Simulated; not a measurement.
# MoS: energy against volume

This session on MoS sets out to follow the energy without spin against volume.

Computed with an electronic-structure code (DFT r2SCAN+U, scalar-relativistic, plane waves, PAW, unless a step's input says otherwise).

## (1) The structure to begin with

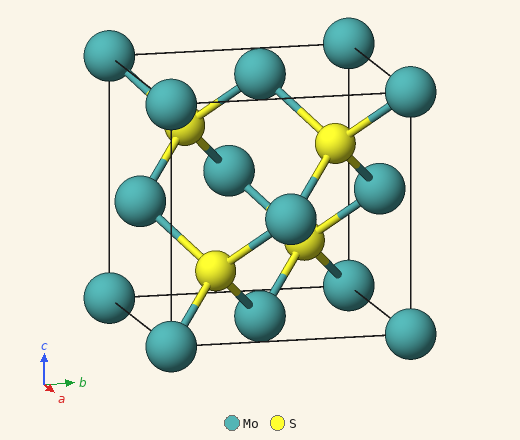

Start, viewed slightly off an axis; molybdenum teal, sulfur yellow. Atoms on the faces are drawn again on the opposite ones. The cell drawn here is the conventional one.

Coordinates:

```cif
data_structure
_symmetry_space_group_name_H-M 'P 1'
_symmetry_Int_Tables_number 1
_cell_length_a 4.2036
_cell_length_b 4.2036
_cell_length_c 4.2036
_cell_angle_alpha 60.000
_cell_angle_beta 60.000
_cell_angle_gamma 60.000
_cell_volume 52.52
loop_
_atom_site_label
_atom_site_type_symbol
_atom_site_fract_x
_atom_site_fract_y
_atom_site_fract_z
_atom_site_occupancy
Mo1 Mo 0.00000 0.00000 0.00000 1
S1 S 0.25000 0.25000 0.25000 1
```

It is the result of an earlier relaxation at this level (volume 26.26 Å³/atom; gap on the mesh: none (metal), site moments up to 3.0 μB).

This is a hypothetical structure, made by putting the elements on a prototype's sites.

## (2) V/V0 = 0.8, start: no spin polarisation

Input file input.yaml:

```yaml
crystal:
  lattice:
    - [0.0, 2.7593128162, 2.7593128162]
    - [2.7593128162, 0.0, 2.7593128162]
    - [2.7593128162, 2.7593128162, 0.0]
  atoms:
    - { symbol: Mo, position: [0.0, 0.0, 0.0] }
    - { symbol: S, position: [0.25, 0.25, 0.25] }
basis:
  ecutwfc: 500
kpoints:
  mp_grid: { grid: [12, 12, 12] }
hamiltonian:
  xc: r2scan
  hubbard: { sites: [{ species: Mo, l: d, u_eff: 4.38 }] }
scf:
  occupations: { method: gaussian, width: 0.1 }
output:
  forces: true
  stress: true
  eigenvalues: true
```

Started as:

```bash
$ dft run input.yaml --threads 1 --pin off --max-ram 2560MiB --backend cpu --events-out ev --progress --plain --runs-dir out
```

Standard output, shortened:

```text
Warning: RAYON_NUM_THREADS=1 ignored (pool sized by the plan → 1); use --threads N
Mo: projections on atomic orbitals take those of the free atom [Ar 3d10] 4s2 4p6 4d5 5s1, of charge +0.00 (hamiltonian.pseudopotentials.projection_atoms); the dataset's partial waves leave at most 6.0e-6 of an orbital's norm unspanned inside its sphere
S: projections on atomic orbitals take those of the free atom [Ne] 3s2 3p4, of charge +0.00 (hamiltonian.pseudopotentials.projection_atoms); the dataset's partial waves leave at most 1.6e-7 of an orbital's norm unspanned inside its sphere
[...]
Pseudopotentials: kind: paw
Pseudopotential: Mo, paw, valence charge 14, recommended cutoff 500 eV (meta_gga), Mo.paw
Pseudopotential: S, paw, valence charge 6, recommended cutoff 500 eV (meta_gga), S.paw
Functional definition: r2SCAN
[...]
Crystal: 2 atoms, lattice volume = 42.018 Å³
Basis set: ecut = 500 eV, 1067 PW (Γ), exchange–correlation on 120×120×120 points (64 copies of the dense FFT grid, shifted against one another)
Bands: 14, of which v1, the nominal top of the filled ones, is band 10 counted from 1 (9 counted from 0)
Symmetry: 24 space group operations
Space group: F-43m (ITA 216), of the structure as read, at distance tolerance 3.5e-5 Å
k-points: 72 of 1728 (time reversal used)
[...]
SCF iter   1: F=—  HF=-5868.075800 eV  |F-HF|=—  |Δ(HF+E_count)|=         —  Δρ=5.39e-2  dr2=1.56e0  dr2_τ=9.36e-2  ethr=3.10e-3  ⟨swp⟩=5.4  Hψ=5715  notcnv=0
[...]
SCF iter  12: F=-5868.941094 eV  HF=-5868.941094 eV  |F-HF|=8.29e-9  |Δ(HF+E_count)|=   8.00e-7  Δρ=6.85e-6  dr2=3.28e-8  dr2_τ=4.46e-9  ethr=5.00e-10  ⟨swp⟩=6.0  Hψ=4827  notcnv=0
[...]
SCF converged after 12 iterations
Free energy (F): -5868.941094 eV
[...]
E sigma→0 (E₀):  -5868.941093 eV
Entropy (-TS):   -0.000002 eV (-0.001 meV/atom)
Fermi energy:    10.044186 eV
[...]
--- Forces (eV/Å), atoms counted from 1 ---
  atom   1  Mo     0.00000000    -0.00000000     0.00000000
  atom   2  S     -0.00000000     0.00000000     0.00000000
[...]
--- Stress (GPa, compression-positive) ---
        5.854750       0.000000       0.000000
       -0.000000       5.854750      -0.000000
       -0.000000      -0.000000       5.854750
  P = ⅓ Tr σ = 5.8548 GPa (58.548 kbar)
--- Band table (eV; the first three rows and the last of 72) ---
  k-point 0: bands = ["-51.6538", "-25.0782", "-25.0782", "-25.0782", "-4.3244", "5.9326", "5.9326", "5.9326", "8.3104", "8.3104", "12.3494", "15.8432", "15.8432", "15.8432"]
[...]
Occupation matrices written to <dir>
```

Run time: 6.6 s. Hardware: 1 thread of Intel Xeon 6975P-C (Granite Rapids), shared host; peak memory 0.54 GiB.

Read-out: -2934.4705 eV/atom at zero smearing, pressure 5.85 GPa and a gap of 0.50 eV on the mesh.

## (3) V/V0 = 0.86, start: no spin polarisation

input.yaml: that of step 2 with these lines changed.

```diff
@@ -2,5 +2,5 @@
   lattice:
-    - [0.0, 2.7593128162, 2.7593128162]
-    - [2.7593128162, 0.0, 2.7593128162]
-    - [2.7593128162, 2.7593128162, 0.0]
+    - [0.0, 2.8266395171, 2.8266395171]
+    - [2.8266395171, 0.0, 2.8266395171]
+    - [2.8266395171, 2.8266395171, 0.0]
   atoms:
```

Started as:

```bash
$ dft run input.yaml --threads 1 --pin off --max-ram 2560MiB --backend cpu --events-out ev --progress --plain --runs-dir out
```

Standard output, shortened:

```text
Warning: RAYON_NUM_THREADS=1 ignored (pool sized by the plan → 1); use --threads N
Mo: projections on atomic orbitals take those of the free atom [Ar 3d10] 4s2 4p6 4d5 5s1, of charge +0.00 (hamiltonian.pseudopotentials.projection_atoms); the dataset's partial waves leave at most 6.0e-6 of an orbital's norm unspanned inside its sphere
S: projections on atomic orbitals take those of the free atom [Ne] 3s2 3p4, of charge +0.00 (hamiltonian.pseudopotentials.projection_atoms); the dataset's partial waves leave at most 1.6e-7 of an orbital's norm unspanned inside its sphere
[...]
[... 4 set-up lines as earlier in the session ...]
[...]
Crystal: 2 atoms, lattice volume = 45.169 Å³
[...]
SCF iter  11: F=-5869.003656 eV  HF=-5869.003656 eV  |F-HF|=5.81e-9  |Δ(HF+E_count)|=   5.05e-7  Δρ=5.29e-6  dr2=1.95e-8  dr2_τ=6.50e-10  ethr=5.00e-10  ⟨swp⟩=5.8  Hψ=4770  notcnv=0
[...]
SCF converged after 11 iterations
Free energy (F): -5869.003656 eV
[...]
E sigma→0 (E₀):  -5869.003656 eV
Fermi energy:    9.166503 eV
[...]
--- Forces (eV/Å), atoms counted from 1 ---
  atom   1  Mo     0.00000000    -0.00000000     0.00000000
  atom   2  S     -0.00000000     0.00000000     0.00000000
[...]
--- Stress (GPa, compression-positive) ---
        0.674711       0.000000       0.000000
       -0.000000       0.674711      -0.000000
        0.000000      -0.000000       0.674711
  P = ⅓ Tr σ = 0.6747 GPa (6.747 kbar)
--- Band table (eV; the first three rows and the last of 72) ---
  k-point 0: bands = ["-52.8081", "-26.2042", "-26.2042", "-26.2042", "-4.9772", "5.2858", "5.2858", "5.2858", "7.2356", "7.2356", "11.1382", "14.5692", "14.5692", "14.5692"]
[...]
Occupation matrices written to <dir>
```

It took 6.2 s on 1 thread of Intel Xeon 6975P-C (Granite Rapids), shared host; peak memory 0.55 GiB.

Result: -2934.5018 eV/atom at zero smearing, pressure 0.67 GPa and a gap of 0.88 eV on the mesh.

## (4) V/V0 = 0.92, start: no spin polarisation

input.yaml: that of step 3 with these lines changed.

```diff
@@ -2,5 +2,5 @@
   lattice:
-    - [0.0, 2.8266395171, 2.8266395171]
-    - [2.8266395171, 0.0, 2.8266395171]
-    - [2.8266395171, 2.8266395171, 0.0]
+    - [0.0, 2.8909032115, 2.8909032115]
+    - [2.8909032115, 0.0, 2.8909032115]
+    - [2.8909032115, 2.8909032115, 0.0]
   atoms:
```

Started as:

```bash
$ dft run input.yaml --threads 1 --pin off --max-ram 2560MiB --backend cpu --events-out ev --progress --plain --runs-dir out
```

Standard output, shortened:

```text
Warning: RAYON_NUM_THREADS=1 ignored (pool sized by the plan → 1); use --threads N
Mo: projections on atomic orbitals take those of the free atom [Ar 3d10] 4s2 4p6 4d5 5s1, of charge +0.00 (hamiltonian.pseudopotentials.projection_atoms); the dataset's partial waves leave at most 6.0e-6 of an orbital's norm unspanned inside its sphere
S: projections on atomic orbitals take those of the free atom [Ne] 3s2 3p4, of charge +0.00 (hamiltonian.pseudopotentials.projection_atoms); the dataset's partial waves leave at most 1.6e-7 of an orbital's norm unspanned inside its sphere
[...]
[... 4 set-up lines as earlier in the session ...]
[...]
Crystal: 2 atoms, lattice volume = 48.320 Å³
[...]
SCF iter  13: F=-5868.975279 eV  HF=-5868.975279 eV  |F-HF|=7.73e-10  |Δ(HF+E_count)|=   1.41e-7  Δρ=4.10e-6  dr2=1.17e-8  dr2_τ=4.17e-10  ethr=5.00e-10  ⟨swp⟩=5.6  Hψ=4512  notcnv=0
[...]
SCF converged after 13 iterations
Free energy (F): -5868.975279 eV
[...]
E sigma→0 (E₀):  -5868.975279 eV
Fermi energy:    8.367884 eV
[...]
--- Forces (eV/Å), atoms counted from 1 ---
  atom   1  Mo     0.00000000    -0.00000000    -0.00000000
  atom   2  S     -0.00000000    -0.00000000     0.00000000
[...]
--- Stress (GPa, compression-positive) ---
       -3.364552       0.000000       0.000000
       -0.000000      -3.364552      -0.000000
        0.000000      -0.000000      -3.364552
  P = ⅓ Tr σ = -3.3646 GPa (-33.646 kbar)
--- Band table (eV; the first three rows and the last of 72) ---
  k-point 0: bands = ["-53.8389", "-27.2119", "-27.2119", "-27.2119", "-5.5534", "4.7013", "4.7013", "4.7013", "6.2933", "6.2933", "10.0728", "13.4120", "13.4120", "13.4120"]
[...]
Occupation matrices written to <dir>
```

Wall time 8 s (1 thread of Intel Xeon 6975P-C (Granite Rapids), shared host); peak memory 0.57 GiB.

Result: -2934.4876 eV/atom at zero smearing, pressure -3.36 GPa and a gap of 1.20 eV on the mesh.

## (5) V/V0 = 0.96, start: no spin polarisation

input.yaml: that of step 4 with these lines changed.

```diff
@@ -2,5 +2,5 @@
   lattice:
-    - [0.0, 2.8909032115, 2.8909032115]
-    - [2.8909032115, 0.0, 2.8909032115]
-    - [2.8909032115, 2.8909032115, 0.0]
+    - [0.0, 2.9322074092, 2.9322074092]
+    - [2.9322074092, 0.0, 2.9322074092]
+    - [2.9322074092, 2.9322074092, 0.0]
   atoms:
```

Started as:

```bash
$ dft run input.yaml --threads 1 --pin off --max-ram 2560MiB --backend cpu --events-out ev --progress --plain --runs-dir out
```

Standard output, shortened:

```text
[...]
SCF converged after 12 iterations
Free energy (F): -5868.917006 eV
[...]
E sigma→0 (E₀):  -5868.917006 eV
Fermi energy:    7.876894 eV
[...]
--- Forces (eV/Å), atoms counted from 1 ---
  atom   1  Mo     0.00000000    -0.00000000    -0.00000000
  atom   2  S     -0.00000000     0.00000000     0.00000000
[...]
--- Stress (GPa, compression-positive) ---
       -5.450348       0.000000       0.000000
       -0.000000      -5.450348      -0.000000
       -0.000000      -0.000000      -5.450348
  P = ⅓ Tr σ = -5.4503 GPa (-54.503 kbar)
--- Band table (eV; the first three rows and the last of 72) ---
  k-point 0: bands = ["-54.4654", "-27.8255", "-27.8255", "-27.8255", "-5.8992", "4.3458", "4.3458", "4.3458", "5.7237", "5.7237", "9.4317", "12.7030", "12.7031", "12.7031"]
[...]
Occupation matrices written to <dir>
```

Run time: 7.9 s. Hardware: 1 thread of Intel Xeon 6975P-C (Granite Rapids), shared host; peak memory 0.61 GiB.

Read-out: -2934.4585 eV/atom at zero smearing, pressure -5.45 GPa and a gap of 1.39 eV on the mesh.

## (6) V/V0 = 1.04, start: no spin polarisation

input.yaml: that of step 5 with these lines changed.

```diff
@@ -2,5 +2,5 @@
   lattice:
-    - [0.0, 2.9322074092, 2.9322074092]
-    - [2.9322074092, 0.0, 2.9322074092]
-    - [2.9322074092, 2.9322074092, 0.0]
+    - [0.0, 3.0114943698, 3.0114943698]
+    - [3.0114943698, 0.0, 3.0114943698]
+    - [3.0114943698, 3.0114943698, 0.0]
   atoms:
```

Started as:

```bash
$ dft run input.yaml --threads 1 --pin off --max-ram 2560MiB --backend cpu --events-out ev --progress --plain --runs-dir out
```

Standard output, shortened:

```text
[...]
SCF converged after 13 iterations
Free energy (F): -5868.731518 eV
[...]
E sigma→0 (E₀):  -5868.731518 eV
Fermi energy:    6.985118 eV
[...]
--- Forces (eV/Å), atoms counted from 1 ---
  atom   1  Mo     0.00000000    -0.00000000    -0.00000000
  atom   2  S     -0.00000000     0.00000000    -0.00000000
[...]
--- Stress (GPa, compression-positive) ---
       -8.470307       0.000000       0.000000
       -0.000000      -8.470307      -0.000000
        0.000000      -0.000000      -8.470307
  P = ⅓ Tr σ = -8.4703 GPa (-84.703 kbar)
--- Band table (eV; the first three rows and the last of 72) ---
  k-point 0: bands = ["-55.5939", "-28.9329", "-28.9329", "-28.9329", "-6.5139", "3.7079", "3.7079", "3.7079", "4.6997", "4.6997", "8.2893", "11.4205", "11.4205", "11.4205"]
[...]
Occupation matrices written to <dir>
```

It took 8.6 s on 1 thread of Intel Xeon 6975P-C (Granite Rapids), shared host; peak memory 0.6 GiB.

Read-out: -2934.3658 eV/atom at zero smearing, pressure -8.47 GPa and a gap of 1.74 eV on the mesh.

## (7) V/V0 = 1.1, start: no spin polarisation

input.yaml: that of step 6 with these lines changed.

```diff
@@ -2,5 +2,5 @@
   lattice:
-    - [0.0, 3.0114943698, 3.0114943698]
-    - [3.0114943698, 0.0, 3.0114943698]
-    - [3.0114943698, 3.0114943698, 0.0]
+    - [0.0, 3.0683283835, 3.0683283835]
+    - [3.0683283835, 0.0, 3.0683283835]
+    - [3.0683283835, 3.0683283835, 0.0]
   atoms:
```

Started as:

```bash
$ dft run input.yaml --threads 1 --pin off --max-ram 2560MiB --backend cpu --events-out ev --progress --plain --runs-dir out
```

Standard output, shortened:

```text
Warning: RAYON_NUM_THREADS=1 ignored (pool sized by the plan → 1); use --threads N
Mo: projections on atomic orbitals take those of the free atom [Ar 3d10] 4s2 4p6 4d5 5s1, of charge +0.00 (hamiltonian.pseudopotentials.projection_atoms); the dataset's partial waves leave at most 6.0e-6 of an orbital's norm unspanned inside its sphere
S: projections on atomic orbitals take those of the free atom [Ne] 3s2 3p4, of charge +0.00 (hamiltonian.pseudopotentials.projection_atoms); the dataset's partial waves leave at most 1.6e-7 of an orbital's norm unspanned inside its sphere
[...]
[... 4 set-up lines as earlier in the session ...]
[...]
Crystal: 2 atoms, lattice volume = 57.774 Å³
[...]
SCF iter  10: F=-5868.549271 eV  HF=-5868.549271 eV  |F-HF|=1.13e-8  |Δ(HF+E_count)|=   2.69e-7  Δρ=9.23e-6  dr2=8.02e-8  dr2_τ=3.18e-9  ethr=5.00e-10  ⟨swp⟩=5.8  Hψ=4779  notcnv=0
[...]
SCF converged after 10 iterations
Free energy (F): -5868.549271 eV
[...]
E sigma→0 (E₀):  -5868.549271 eV
Fermi energy:    6.386107 eV
[...]
--- Forces (eV/Å), atoms counted from 1 ---
  atom   1  Mo     0.00000000    -0.00000000     0.00000000
  atom   2  S     -0.00000000     0.00000000    -0.00000000
[...]
--- Stress (GPa, compression-positive) ---
       -9.969341       0.000000       0.000000
       -0.000000      -9.969341      -0.000000
        0.000000      -0.000000      -9.969341
  P = ⅓ Tr σ = -9.9693 GPa (-99.693 kbar)
--- Band table (eV; the first three rows and the last of 72) ---
  k-point 0: bands = ["-56.3469", "-29.6735", "-29.6735", "-29.6735", "-6.9177", "3.2855", "3.2855", "3.2855", "4.0160", "4.0160", "7.5366", "10.5638", "10.5638", "10.5638"]
[...]
Occupation matrices written to <dir>
```

Wall time 8.1 s (1 thread of Intel Xeon 6975P-C (Granite Rapids), shared host); peak memory 0.61 GiB.

This run gives -2934.2746 eV/atom at zero smearing, pressure -9.97 GPa and a gap of 1.96 eV on the mesh.

## (8) V/V0 = 1.18, start: no spin polarisation

input.yaml: that of step 7 with these lines changed.

```diff
@@ -2,5 +2,5 @@
   lattice:
-    - [0.0, 3.0683283835, 3.0683283835]
-    - [3.0683283835, 0.0, 3.0683283835]
-    - [3.0683283835, 3.0683283835, 0.0]
+    - [0.0, 3.1409783643, 3.1409783643]
+    - [3.1409783643, 0.0, 3.1409783643]
+    - [3.1409783643, 3.1409783643, 0.0]
   atoms:
@@ -21 +21,5 @@
   eigenvalues: true
+  write_density: true
+  write_potential: true
+  elf: true
+  volumetric_format: npy
```

Started as:

```bash
$ dft run input.yaml --threads 1 --pin off --max-ram 2560MiB --backend cpu --events-out ev --progress --plain --runs-dir out
```

Standard output, shortened:

```text
[...]
SCF converged after 11 iterations
Free energy (F): -5868.269388 eV
[...]
E sigma→0 (E₀):  -5868.269388 eV
Fermi energy:    5.607620 eV
[...]
--- Forces (eV/Å), atoms counted from 1 ---
  atom   1  Mo     0.00000000    -0.00000000     0.00000000
  atom   2  S     -0.00000000     0.00000000    -0.00000000
[...]
--- Stress (GPa, compression-positive) ---
      -11.259745       0.000000      -0.000000
        0.000000     -11.259745       0.000000
       -0.000000       0.000000     -11.259745
  P = ⅓ Tr σ = -11.2597 GPa (-112.597 kbar)
--- Band table (eV; the first three rows and the last of 72) ---
  k-point 0: bands = ["-57.2484", "-30.5618", "-30.5618", "-30.5618", "-7.3946", "2.7842", "2.7842", "2.7842", "3.1970", "3.1970", "6.6476", "9.5402", "9.5402", "9.5402"]
[...]
Occupation matrices written to <dir>
```

It took 11 s on 1 thread of Intel Xeon 6975P-C (Granite Rapids), shared host; peak memory 0.68 GiB.

Axes a, b and c in the maps are those of this run's conventional cell (a, b, c = 6.282, 6.282, 6.282 Å).

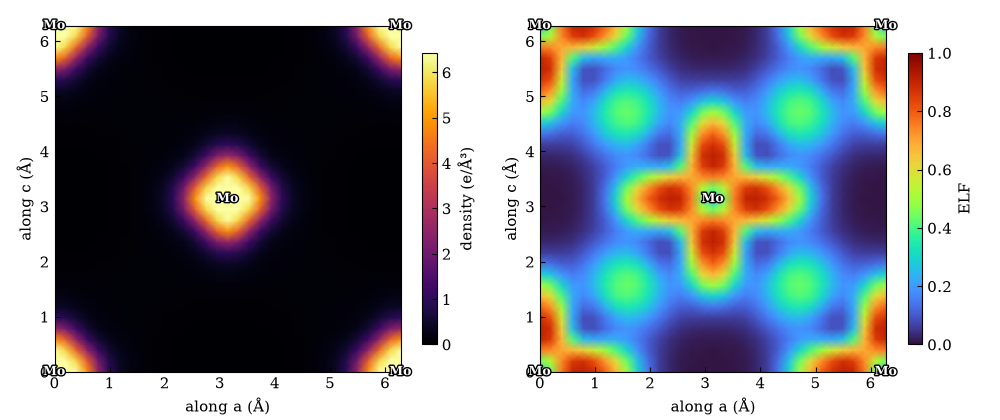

Density (left) and ELF (right) in a lattice plane of the grid's cell (edges 6.28 and 6.28 Å, at 0.000 of the third edge), which holds Mo. Only atoms in the plane are labelled. Both are smooth fields of the valence electrons: close to the nuclei they are not physical.

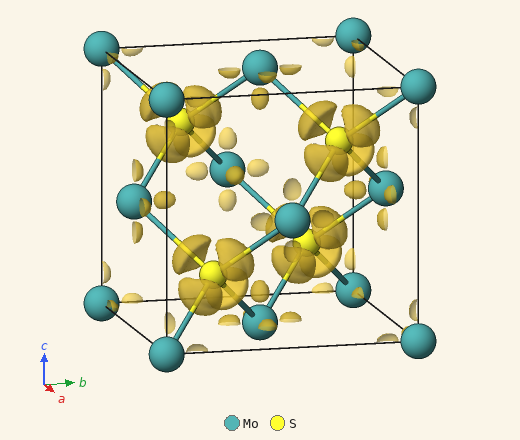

Surface of ELF = 0.85, drawn in one cell.

The highest ELF values outside the cores: 0.91 in the shell around S, 0.8 Å from S.

This run gives -2934.1347 eV/atom at zero smearing, pressure -11.26 GPa and a gap of 2.09 eV on the mesh.

## (9) The sweep of the volume side by side

The cell is scaled evenly at fixed fractional positions; V0 is the volume of the base cell. Start: no spin polarisation.

```tsv
V/V0	energy above the lowest (meV/atom)	pressure (GPa)
0.80	31.3	5.9
0.86	0.00	0.7
0.92	14.2	-3.4
0.96	43.3	-5.5
1.00	84.8	-7.1
1.04	136	-8.5
1.10	227	-10.0
1.18	367	-11.3
```

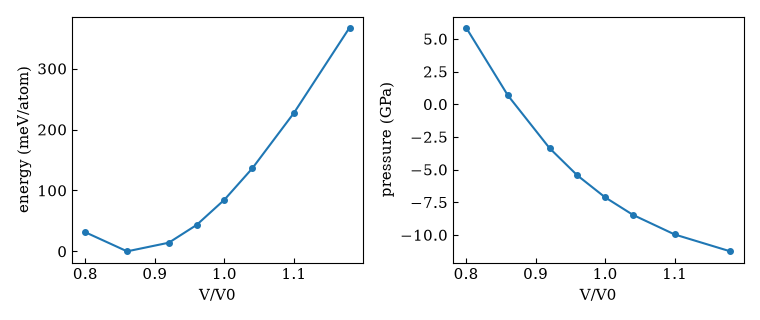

Energy above the lowest point and pressure against volume.

## (10) Outcome

```
                                  quantity        value
lowest point, start “no spin polarisation”  V/V0 = 0.86
```

**Reading.** For the start “no spin polarisation” the lowest point lies at V/V0 = 0.86. The pressure passes through zero near V/V0 = 0.870, about 22.85 Å³/atom. The base cell is magnetic, so this curve without spin is not the ground state's.
